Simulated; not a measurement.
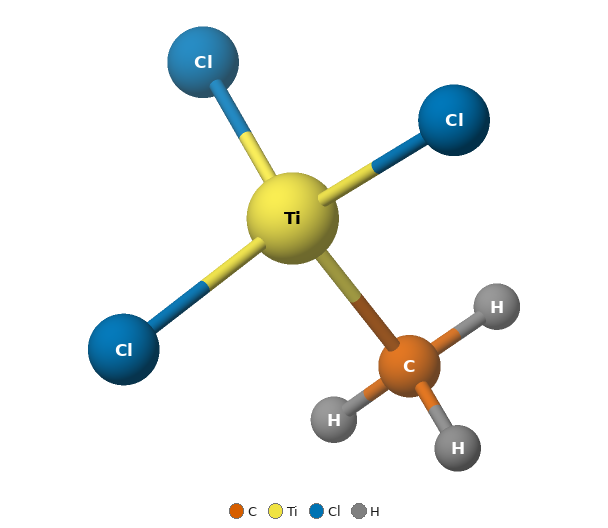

Starting geometry of the run.

Input file:

```yaml
crystal:
  periodic: [false, false, false]
  atoms:
    - {symbol: C, position_ang: [-0.740586, -0.209770, 0.758060]}
    - {symbol: Ti, position_ang: [0.652233, 0.165428, -0.658662]}
    - {symbol: Cl, position_ang: [2.204700, -1.324462, -0.329934]}
    - {symbol: Cl, position_ang: [-0.394031, -0.071203, -2.552682]}
    - {symbol: Cl, position_ang: [1.308532, 2.205222, -0.275924]}
    - {symbol: H, position_ang: [-1.112266, -1.228754, 0.617828]}
    - {symbol: H, position_ang: [-0.272269, -0.105995, 1.740941]}
    - {symbol: H, position_ang: [-1.554014, 0.512435, 0.644472]}
basis:
  gaussian: {orbitals: "6-31G*"}
hamiltonian: {xc: {name: PBE}, dispersion: d4}
md: {timestep: 2 fs, n_steps: 20, ensemble: nvt_nose_hoover, temperature: 500, initial_velocities: maxwell_boltzmann, seed: 371}
```

It was started with:

```sh
dft run in.yaml --threads 4 --pin off --events-out ev --progress --plain --max-ram 10444MiB
```

What the program printed (its end):

```
mean field -61748.88740045 eV, -2269.2297570674 hartree, gradient 1.4e-5 eV, S^2 0.000000; 1 other end points of the search recorded, 0 dependent functions left out
the calculation of the forces begins
reference -61748.88747616 eV, -2269.2297598498 hartree; 41, 41 occupied and 73, 73 virtual orbitals, 1386 factors
md step    20: t =    40.00 fs  T =   220.3 K  F+E_penalty+E_count = -61749.14295174 eV  E_kin = 0.170844 eV  conserved = -61748.98268386 eV  (32 SCF iters, 5 dispersion substeps)
Total energy: -61749.14302745 eV, -2269.2391511865 hartree
Atom 0 at    -0.647714    -0.220344     0.974368 Å, force    -0.569379     0.156853    -1.230313 eV/Å
Atom 1 at     0.633640     0.202409    -0.634599 Å, force     0.351571    -0.253405     0.696264 eV/Å
Atom 2 at     2.143850    -1.424185    -0.400134 Å, force    -0.283381     0.600571    -0.030334 eV/Å
Atom 3 at    -0.290750    -0.133435    -2.603022 Å, force    -0.145743     0.120085     0.206419 eV/Å
Atom 4 at     1.254626     2.321777    -0.275352 Å, force    -0.072264    -0.627083    -0.153558 eV/Å
Atom 5 at    -1.539277    -0.681294     0.460872 Å, force     0.482336    -0.057465     0.275726 eV/Å
Atom 6 at    -0.196527    -0.941454     1.693558 Å, force    -0.244090     0.594927    -0.076075 eV/Å
Atom 7 at    -1.022862     0.766973     1.347768 Å, force     0.480950    -0.534482     0.311872 eV/Å
Dipole moment:    -0.281897    -0.050565     0.246627 e Å
```

The calculation finished and met its thresholds.

Timing: a run of the calculation behind this (8 atoms in its input) took 27 s of wall time on 4 threads of AMD EPYC 7R43. The host was shared, and the program was a development build.
